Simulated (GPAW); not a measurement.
# Deformation density of TaO₂

TaO₂ in the tetragonal space group P4₂/mnm, a = 4.956 Å and c = 2.942 Å. Plotted is the density by PBE in GPAW (a 550 eV cutoff and 4 × 4 × 6 k-points) minus the superposed densities of free spherical atoms, in a plane that holds the shortest Ta–O distance. The geometry is the one relaxed with PBE. Red marks more electrons than in the free atoms, blue fewer; grey discs hide the 0.65 Å about each nucleus in or near the plane.

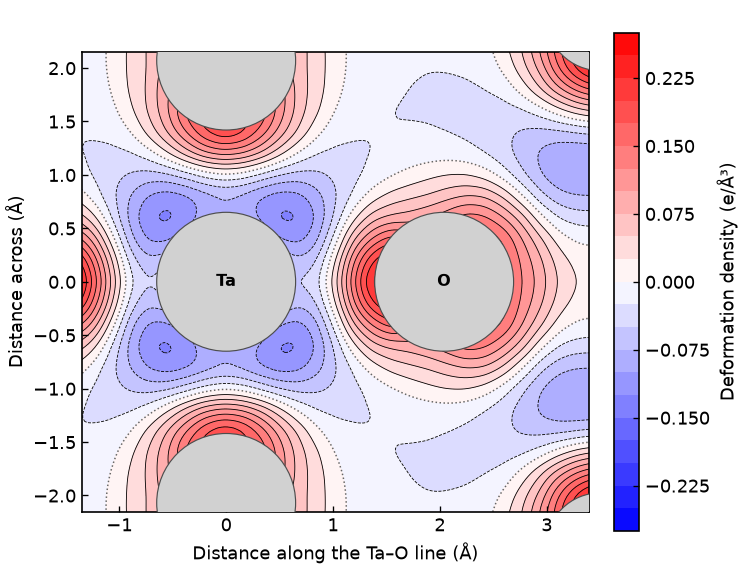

Ta and O are 2.04 Å apart. Halfway between them the deformation density is 0.043 e/Å³. In this plane O sits in a shell of extra electrons and Ta in one of missing electrons. Counted over the region closer to an atom than to any other, the charges are O −0.24 e and Ta +0.48 e (positive where electrons were lost). Charges counted in this way are much smaller than oxidation numbers. In the whole cell, more than half an ångström from the nuclei, the deformation density runs from −0.138 to 0.287 e/Å³. The run says nothing on whether this crystal structure is the stable one.

Unless a measurement is named, the values are calculated.

Run time: 13 s on 4 MPI ranks of Arm Neoverse V2, shared host (GPAW, SCF and density, PBE, TaO2, 6 atoms, k-mesh 6×4×4, cutoff 550 eV).
